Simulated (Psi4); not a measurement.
# A workflow on BF3 (boron trifluoride)

We compute a structure relaxation (singlet BF3, B97-3c/def2-mTZVP), then a single-point energy (doublet [BF3]+, UB97-3c/def2-mTZVP), then a geometry optimisation (doublet [BF3]+, UB97-3c/def2-mTZVP), then the energy (singlet BF3, B97-3c/def2-mTZVP) of BF3. 

The results are computed with Psi4 1.11.

## Step 1: The system as given

The species is BF3 (4 atoms), meant as a singlet with charge 0. SMILES: `FB(F)F`. Geometry: relaxed at GFN2-xTB. The run starts from this shape.

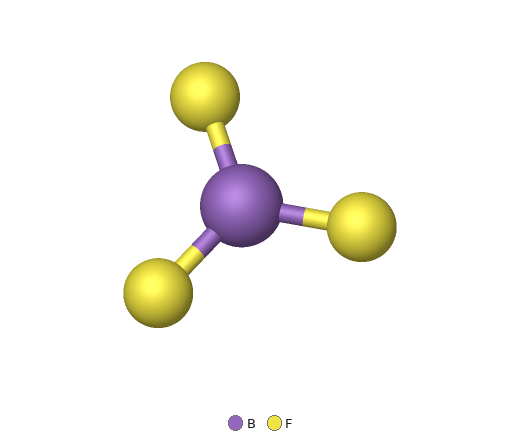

Viewed from a chosen angle; boron purple, fluorine yellow.

## Step 2: A structure relaxation at B97-3c/def2-mTZVP (density fitting) (run 1)

File input.inp:

```
memory 1600 MB

molecule molecule1 {
  0 1
  B      0.00020787     0.00007559    -0.00039684
  F      2.45719198    -0.05225093     0.02543571
  F     -1.18342209     2.15383425    -0.03261667
  F     -1.27397776    -2.10164001     0.00757780
  units au
}


e, wfn = optimize("b97-3c", return_wfn=True)
print_variables()
```

Launch:

```console
psi4 input.inp input.out -n 1
```

input.out:

```text
[...]
  Running in c1 symmetry.
[...]
  Nuclear repulsion =  112.011174070746364
[...]
  Multiplicity = 1
[...]
  Nalpha       = 16
  Nbeta        = 16
[...]
    Number of basis functions: 76
[...]
   @DF-RKS iter   1:  -324.32049788403856   -3.30397e-01   9.15701e-03 DIIS/ADIIS
[...]
   @DF-RKS iter   6:  -324.45612177338529   -1.08002e-12   3.49574e-09 DIIS
[...]
    Orbital Energies [Eh]
    ---------------------
    Doubly Occupied:
       1A    -24.279131     2A    -24.279122     3A    -24.279118
       4A     -6.683427     5A     -1.178041     6A     -1.141505
       7A     -1.141488     8A     -0.548416     9A     -0.511914
      10A     -0.511905    11A     -0.474532    12A     -0.410651
      13A     -0.410619    14A     -0.404303    15A     -0.404294
      16A     -0.370222
[...]
  @DF-RKS Final Energy:  -324.45612177338529
   => Energetics <=
    Nuclear Repulsion Energy =            110.4653411335281703
    One-Electron Energy =                -670.8515281890468032
    Two-Electron Energy =                 271.2785891156140110
    DFT Exchange-Correlation Energy =     -35.3349681416048540
    Empirical Dispersion Energy =          -0.0135556918758454
    VV10 Nonlocal Energy =                  0.0000000000000000
    Total Energy =                       -324.4561217733852914
[...]
 Multipole Moments:
 ------------------------------------------------------------------------------------
     Multipole            Electronic (a.u.)      Nuclear  (a.u.)        Total (a.u.)
 ------------------------------------------------------------------------------------
 L = 1.  Multiply by 2.5417464519 to convert [e a0] to [Debye]
 Dipole X            :         -0.0000811            0.0000142           -0.0000669
 Dipole Y            :         -0.0000211           -0.0000166           -0.0000377
 Dipole Z            :          0.0000062           -0.0000008            0.0000054
 Magnitude           :                                                    0.0000770
[...]
  -Total Gradient:
     Atom            X                  Y                   Z
    ------   -----------------  -----------------  -----------------
       1        0.000000552547    -0.000075960600     0.000001691288
       2        0.000352225448     0.000180142421     0.000001474639
       3       -0.000036163416     0.000044684531    -0.000001111183
       4        0.000138730374     0.000292915584    -0.000001730003
[...]
    Final optimized geometry and variables:
    Molecular point group: c1
    Full point group: C1
    Geometry (in Bohr), charge = 0, multiplicity = 1:
    B           -0.000065873989     0.000077155712     0.000003688968
    F            2.491342345485    -0.053153903612     0.025662544118
    F           -1.199893089508     2.184342449246    -0.033211632431
    F           -1.291411082934    -2.131233256275     0.007546950608
  Variable Map:
  ----------------------------------------------------------------------------
  "B973C DISPERSION CORRECTION ENERGY" =>      -0.002894155676
  "CURRENT ENERGY"                     =>    -324.456121773385
  "CURRENT REFERENCE ENERGY"           =>    -324.456121773385
  "DD SOLVATION ENERGY"                =>       0.000000000000
[...]
```

The script printed:

```text
Optimizer: Optimization complete!
```

It took 21 s on 1 thread of AMD EPYC 7R13 (Zen 3), shared host; peak memory 0.43 GiB.

The path in brief:

```csv
step,energy from the first frame kept (eV),largest force (eV/Å)
0,0.0000,1.0294
1,-0.0266,0.1546
2,0.0692,1.7219
3,-0.0093,0.7453
4,-0.0271,0.0437
5,-0.0276,0.0240
6,-0.0271,0.0224
7,-0.0276,0.0203
```

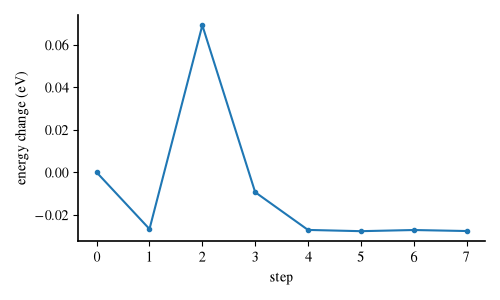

Energy along the run.

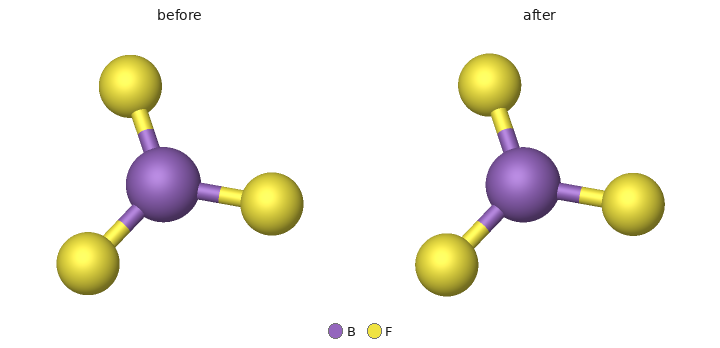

Before and after, at one scale.

After the run. Bond lengths: B1–F2 1.319 Å, B1–F3 1.319 Å, B1–F4 1.319 Å. Angles: F2–B1–F3 120.0°, F2–B1–F4 120.0°, F3–B1–F4 120.0°.

## Step 3: The doublet cation: a single-point energy at UB97-3c/def2-mTZVP (density fitting) (run 2)

File job.dat:

```
memory 1.6 GB

molecule molecule1 {
  1 2
  B     -0.000048     0.000039     0.000027
  F      1.318349    -0.028130     0.013605
  F     -0.634969     1.155902    -0.017550
  F     -0.683398    -1.127802     0.004018
}

set reference uks

E, wfn = energy('b97-3c', return_wfn=True)
```

Launch:

```console
psi4 -i job.dat -o job.out -n 1
```

job.out:

```text
[...]
  Running in c1 symmetry.
[...]
  Nuclear repulsion =  110.465342939463682
[...]
  Multiplicity = 2
[...]
  Nalpha       = 16
  Nbeta        = 15
[...]
    Number of basis functions: 76
[...]
   @DF-UKS iter   1:  -323.90037980898342    4.82475e-02   4.12724e-03 ADIIS/DIIS
[...]
   @DF-UKS iter  10:  -323.92409964143462   -6.10919e-09   3.65468e-07 DIIS
[...]
   @S^2 Observed:                7.529509181E-01
[...]
    Orbital Energies [Eh]
    ---------------------
    Alpha Occupied:
       1A    -24.658113     2A    -24.658107     3A    -24.658095
       4A     -7.025294     5A     -1.536992     6A     -1.502470
       7A     -1.502456     8A     -0.887201     9A     -0.859073
      10A     -0.859058    11A     -0.808205    12A     -0.775635
      13A     -0.775612    14A     -0.747526    15A     -0.745932
      16A     -0.745922
    Alpha Virtual:
      17A     -0.318796    18A     -0.258013    19A     -0.121669
      20A     -0.121637    21A     -0.091725    22A     -0.064431
      23A      0.015285    24A      0.015343    25A      0.212138
[...]
  @DF-UKS Final Energy:  -323.92409964143462
   => Energetics <=
    Nuclear Repulsion Energy =            110.4653429394636817
    One-Electron Energy =                -659.6775295437355453
    Two-Electron Energy =                 260.1748312665424123
    DFT Exchange-Correlation Energy =     -34.8731886109132461
    Empirical Dispersion Energy =          -0.0135556927919099
    VV10 Nonlocal Energy =                  0.0000000000000000
    Total Energy =                       -323.9240996414346228
[...]
 Multipole Moments:
 ------------------------------------------------------------------------------------
     Multipole            Electronic (a.u.)      Nuclear  (a.u.)        Total (a.u.)
 ------------------------------------------------------------------------------------
 L = 1.  Multiply by 2.5417464519 to convert [e a0] to [Debye]
 Dipole X            :         -0.0000531            0.0000143           -0.0000388
 Dipole Y            :          0.0000967           -0.0000167            0.0000800
 Dipole Z            :          0.0000063           -0.0000009            0.0000054
 Magnitude           :                                                    0.0000891
[...]
```

It took 6.6 s on 1 thread of AMD EPYC 7R13 (Zen 3), shared host; peak memory 0.38 GiB.

## Step 4: The doublet cation: a structure relaxation at UB97-3c/def2-mTZVP (density fitting) (run 3)

File bf3.dat:

```
memory 1.6 GB

molecule {
  1 2
  B
  F 1 1.318768
  F 1 1.318883 2 120.00859
  F 1 1.318715 2 119.98338 3 179.99946
  symmetry c1
}

set reference uks

optimize("b97-3c")
```

Launch:

```console
psi4 -n 1 bf3.dat bf3.out
```

bf3.out, cut to the lines that bear on the results:

```text
[...]
  Running in c1 symmetry.
[...]
  Nuclear repulsion =  110.465334693993441
[...]
  Multiplicity = 2
[...]
  Nalpha       = 16
  Nbeta        = 15
[...]
    Number of basis functions: 76
[...]
   @DF-UKS iter   1:  -323.90037982025751    4.82472e-02   4.12724e-03 DIIS/ADIIS
[...]
   @DF-UKS iter   8:  -323.92409536039145   -1.19371e-12   2.92812e-09 DIIS
[...]
   @S^2 Observed:                7.529579586E-01
[...]
  @DF-UKS Final Energy:  -323.92409536039145
   => Energetics <=
    Nuclear Repulsion Energy =            110.3569766684906028
    One-Electron Energy =                -659.4687178728355548
    Two-Electron Energy =                 260.0722813015577799
    DFT Exchange-Correlation Energy =     -34.8711337445565448
    Empirical Dispersion Energy =          -0.0135017130477196
    VV10 Nonlocal Energy =                  0.0000000000000000
    Total Energy =                       -323.9240953603914477
[...]
 Multipole Moments:
 ------------------------------------------------------------------------------------
     Multipole            Electronic (a.u.)      Nuclear  (a.u.)        Total (a.u.)
 ------------------------------------------------------------------------------------
 L = 1.  Multiply by 2.5417464519 to convert [e a0] to [Debye]
 Dipole X            :         -0.0001826            0.0000286           -0.0001540
 Dipole Y            :          0.0001751           -0.0001008            0.0000743
 Dipole Z            :         -0.0004654            0.0002551           -0.0002103
 Magnitude           :                                                    0.0002710
[...]
  -Total Gradient:
     Atom            X                  Y                   Z
    ------   -----------------  -----------------  -----------------
       1       -0.000016806758    -0.000020588722     0.000041499517
       2        0.000005764136     0.000072483046    -0.000143262960
       3        0.000005688894     0.000018077597    -0.000154352692
       4        0.000005427989     0.000218771265    -0.000043412689
[...]
    Final optimized geometry and variables:
    Molecular point group: c1
    Full point group: C1
    Geometry (in Angstrom), charge = 1, multiplicity = 2:
    B
    F             1    1.320127
    F             1    1.320048      2  119.982886
    F             1    1.320076      2  119.907949      3  179.987403
    Psi4 run time: 0:00:28.63
[...]
```

The script printed:

```text
Optimizer: Optimization complete!
```

It took 30 s on 1 thread of AMD EPYC 7R13 (Zen 3), shared host; peak memory 0.42 GiB.

Steps, from the record of the run:

```csv
step,energy from the first frame kept (eV),largest force (eV/Å)
0,0.0000,0.0811
1,0.0001,0.0255
2,-0.0001,0.0291
3,0.0003,0.0905
4,0.0003,0.0219
5,-0.0002,0.0297
6,0.0001,0.0115
```

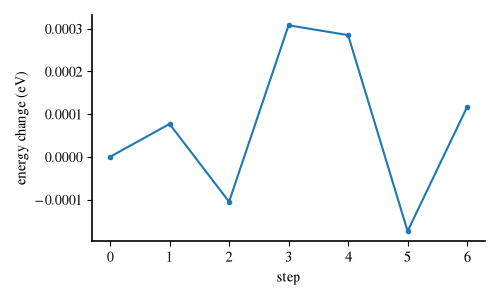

Energy along the run.

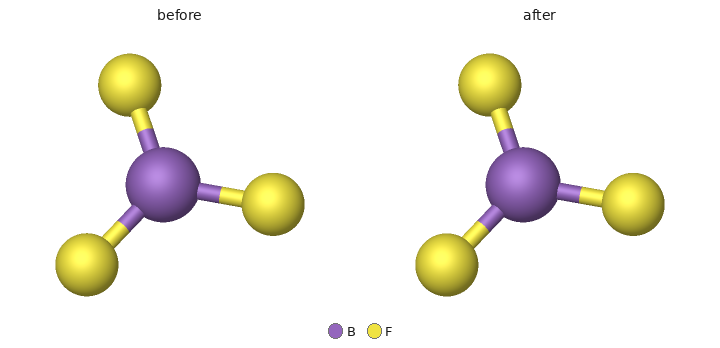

Before and after, at one scale.

After the run. Bond lengths: B1–F2 1.320 Å, B1–F3 1.320 Å, B1–F4 1.320 Å. Angles: F2–B1–F3 120.0°, F2–B1–F4 119.9°, F3–B1–F4 120.1°.

## Step 5: The energy at B97-3c/def2-mTZVP (density fitting) (run 4)

File bf3.dat:

```
memory 1600 mb

molecule {
  0 1
  B     -0.000635     0.000259     0.000086
  F      1.319121    -0.027939     0.013678
  F     -0.635598     1.157429    -0.017504
  F     -0.683201    -1.129648     0.003864
  units angstrom
}

set {
  reference rks
}

result, w = energy('b97-3c', return_wfn=True)
```

Launch:

```console
psi4 bf3.dat bf3.out -n 1
```

bf3.out:

```text
[...]
  Running in c1 symmetry.
[...]
  Nuclear repulsion =  110.356956423161449
[...]
  Multiplicity = 1
[...]
  Nalpha       = 16
  Nbeta        = 16
[...]
    Number of basis functions: 76
[...]
   @DF-RKS iter   1:  -324.32513855520716   -3.79427e-01   9.03223e-03 DIIS/ADIIS
[...]
   @DF-RKS iter   8:  -324.45610978891312   -1.00381e-08   6.03919e-08 DIIS
[...]
    Orbital Energies [Eh]
    ---------------------
    Doubly Occupied:
       1A    -24.279351     2A    -24.279254     3A    -24.279093
       4A     -6.684091     5A     -1.177663     6A     -1.141396
       7A     -1.141134     8A     -0.548399     9A     -0.511786
      10A     -0.511633    11A     -0.474213    12A     -0.410607
      13A     -0.410524    14A     -0.404322    15A     -0.404143
      16A     -0.370290
[...]
  @DF-RKS Final Energy:  -324.45610978891312
   => Energetics <=
    Nuclear Repulsion Energy =            110.3569564231614493
    One-Electron Energy =                -670.6377956991893825
    Two-Electron Energy =                 271.1710027172380819
    DFT Exchange-Correlation Energy =     -35.3327715271568792
    Empirical Dispersion Energy =          -0.0135017029664240
    VV10 Nonlocal Energy =                  0.0000000000000000
    Total Energy =                       -324.4561097889131247
[...]
 Multipole Moments:
 ------------------------------------------------------------------------------------
     Multipole            Electronic (a.u.)      Nuclear  (a.u.)        Total (a.u.)
 ------------------------------------------------------------------------------------
 L = 1.  Multiply by 2.5417464519 to convert [e a0] to [Debye]
 Dipole X            :         -0.0020350            0.0002532           -0.0017817
 Dipole Y            :          0.0008530           -0.0001063            0.0007467
 Dipole Z            :          0.0001483           -0.0000250            0.0001233
 Magnitude           :                                                    0.0019358
[...]
```

Wall time 5.1 s (1 thread of AMD EPYC 7R13 (Zen 3), shared host); peak memory 0.38 GiB.

## Step 6: Summary of results

| quantity | value |
| --- | --- |
| run 1, B97-3c/def2-mTZVP: total energy at the end | -324.45612 Eh |
| run 1, B97-3c/def2-mTZVP: dipole moment | 0.00 D |
| run 1, B97-3c/def2-mTZVP: HOMO energy | -10.07 eV |
| run 1, B97-3c/def2-mTZVP: LUMO energy | -0.28 eV |
| run 1, B97-3c/def2-mTZVP: HOMO–LUMO gap | 9.80 eV |
| doublet cation, run 2: total energy | -323.92410 Eh |
| doublet cation, run 2: HOMO energy (highest over α and β) | -19.87 eV |
| doublet cation, run 2: LUMO energy (lowest over α and β) | -18.92 eV |
| doublet cation, run 2: ⟨S²⟩ | 0.753 |
| doublet cation, run 3: total energy at the end | -323.92410 Eh |
| doublet cation, run 3: HOMO energy (highest over α and β) | -19.87 eV |
| doublet cation, run 3: LUMO energy (lowest over α and β) | -18.92 eV |
| doublet cation, run 3: ⟨S²⟩ | 0.753 |
| run 4, B97-3c/def2-mTZVP: total energy | -324.45611 Eh |
| run 4, B97-3c/def2-mTZVP: HOMO energy | -10.08 eV |
| run 4, B97-3c/def2-mTZVP: LUMO energy | -0.29 eV |
| run 4, B97-3c/def2-mTZVP: HOMO–LUMO gap | 9.78 eV |
| adiabatic ionisation energy (to the doublet cation, no zero-point term) | 14.477 eV |

What this shows: The adiabatic ionisation energy (to the doublet cation, no zero-point term) is 14.48 eV (334 kcal/mol). The optimisation (run 1, B97-3c/def2-mTZVP) took 8 steps and changed the energy by -0.028 eV. The optimisation (doublet cation, run 3) took 7 steps and changed the energy by +0.000 eV.
